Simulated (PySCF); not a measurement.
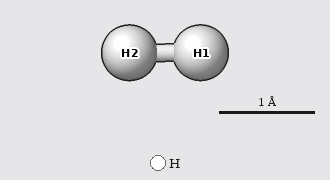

Figure 1. The structure as given in the input (ball-and-stick view, seen on its broad side; atoms are numbered from 1 in the order of the input). Bond lengths as drawn: H–H 0.75 Å.

# Geometry relaxation of H₂

System: H₂.
Method: RKS PBE0-D4/def2-TZVP, density fitting (PySCF 2.14.0).

## What the program printed
```
relax step 1: E = -31.790521 eV, largest force component 0.1154 eV/A
relax step 2: E = -31.790794 eV, largest force component 0.0162 eV/A
relax step 3: E = -31.790800 eV, largest force component 0.0002 eV/A
```

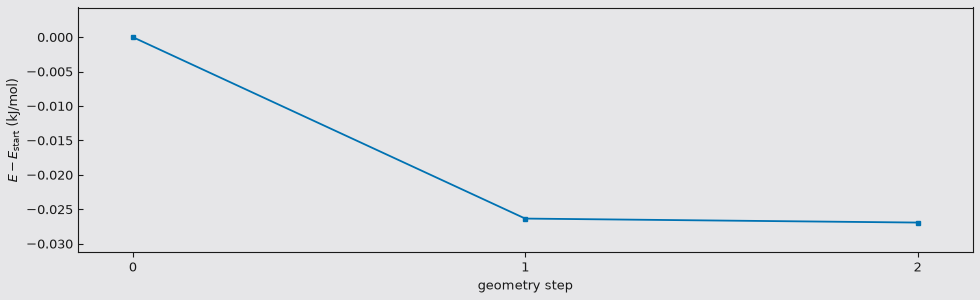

Figure 2. Progress of the relaxation, step by step (the first geometry is step 0 here and step 1 in the log). The energy falls by 0.03 kJ/mol in 2 geometry steps. The largest force component goes from 0.12 to 0.0002 eV/Å. The atoms keep their places after the best rigid fit (all moves are under 0.005 Å).

```
Total energy -31.790800 eV, <S^2> 0.0000
```

## Trajectory as extended XYZ (Å, eV, eV/Å), 3 frames, from step=1 to step=3
```
2
Properties=species:S:1:pos:R:3:forces:R:3 step=1 energy=-31.79052
H     1.9609   -0.0788    0.4744    0.0081  -0.1154   0.0801
H     2.0042   -0.6938    0.9016   -0.0081   0.1154  -0.0801
2
Properties=species:S:1:pos:R:3:forces:R:3 step=2 energy=-31.79079
H     1.9610   -0.0807    0.4757   -0.0011   0.0162  -0.0113
H     2.0041   -0.6919    0.9003    0.0011  -0.0162   0.0113
2
Properties=species:S:1:pos:R:3:forces:R:3 step=3 energy=-31.79080
H     1.9610   -0.0805    0.4755    0.0000  -0.0002   0.0001
H     2.0041   -0.6922    0.9004    0.0000   0.0002  -0.0001
```

This output came from the following input.

## Input file
```python
import json, numpy as np
from pyscf import gto, scf, dft, mp, cc
EV, BOHR = 27.211386245988, 0.529177210903
mol = gto.M(atom="""
H 1.960872 -0.078847 0.474422
H 2.004181 -0.693789 0.901560
""", basis="def2-tzvp", charge=0, spin=0, max_memory=7225, verbose=0)
def mean_field(mol, dm=None):
    mf = dft.RKS(mol, xc="pbe0").density_fit()
    mf.conv_tol = 1e-9; mf.grids.level = 4
    mf.kernel(dm0=dm)
    if not mf.converged: mf = mf.newton().run(mf.mo_coeff, mf.mo_occ)
    assert mf.converged
    return mf
def d4(mol):
    from pyscf.dispersion.dftd4 import DFTD4Dispersion
    real = gto.M(atom=[(mol.atom_pure_symbol(i), mol.atom_coord(i)) for i in range(2)], unit='B', charge=mol.charge, spin=None, basis='def2-svp', verbose=0)
    r = DFTD4Dispersion(real, xc="pbe0", atm=True).get_dispersion(grad=True); return r["energy"], r["gradient"]
def energy_and_gradient(mol, dm=None):
    mf = mean_field(mol, dm); e, g = d4(mol)
    return mf, (mf.e_tot + e) * EV, (mf.nuc_grad_method().kernel()[:2] + g) * EV / BOHR
out = {}
# rational-function steps on a BFGS-updated Hessian; the first Hessian (eV/A^2) comes from GFN2-xTB
H = np.load("h0.npy"); x = mol.atom_coords(unit="A").ravel(); dm = old = None; trust = 0.2; steps = []
for it in range(90):
    mol.set_geom_(x.reshape(-1, 3), unit="A"); mf, e, g = energy_and_gradient(mol, dm); g = g.ravel(); dm = mf.make_rdm1()
    print(f"relax step {it + 1}: E = {e:.6f} eV, largest force component {abs(g).max():.4f} eV/A", flush=True); steps.append([e, x.reshape(-1, 3).tolist(), (-g).reshape(-1, 3).tolist()])
    if abs(g).max() < 0.008: out['converged'] = True; break
    if old is not None:
        s, z = x - old[0], g - old[1]
        if s @ z > 1e-8: H = H + np.outer(z, z) / (s @ z) - np.outer(H @ s, H @ s) / (s @ H @ s)
        trust = max(0.03, trust / 2) if e > old[2] + 1e-4 else min(0.35, trust * 1.3)
    w, V = np.linalg.eigh(H); w = np.maximum(abs(w), 0.08); f = V.T @ g; M = np.diag(np.append(w, 0.0)); M[-1, :-1] = M[:-1, -1] = f
    dx = V @ (-f / (w - np.linalg.eigvalsh(M)[0])); big = np.linalg.norm(dx.reshape(-1, 3), axis=1).max(); dx *= min(1, trust / big)
    old = (x, g, e); x = x + dx
out.update(energy=e, forces=steps[-1][2], positions=steps[-1][1], steps=steps)
out['s2'] = mf.spin_square()[0]; out['nelec'] = mol.nelec
print(f"Total energy {out['energy']:.6f} eV, <S^2> {out['s2']:.4f}")
json.dump(out, open("out.json", "w"), default=float)
```

Command:
```bash
OMP_NUM_THREADS=4 python run.py
```

## Summary

| quantity | value |
| --- | --- |
| outcome | converged |
| total energy | −31.7908 eV |
| largest force (length of the vector) at the end | under 0.001 eV/Å |
| hardware | 4 threads of Arm Neoverse V1, 23 GiB of memory available, shared host |
| wall time | 1.4 s (CPU time 1.8 s) |
| peak memory | 0.17 GiB |
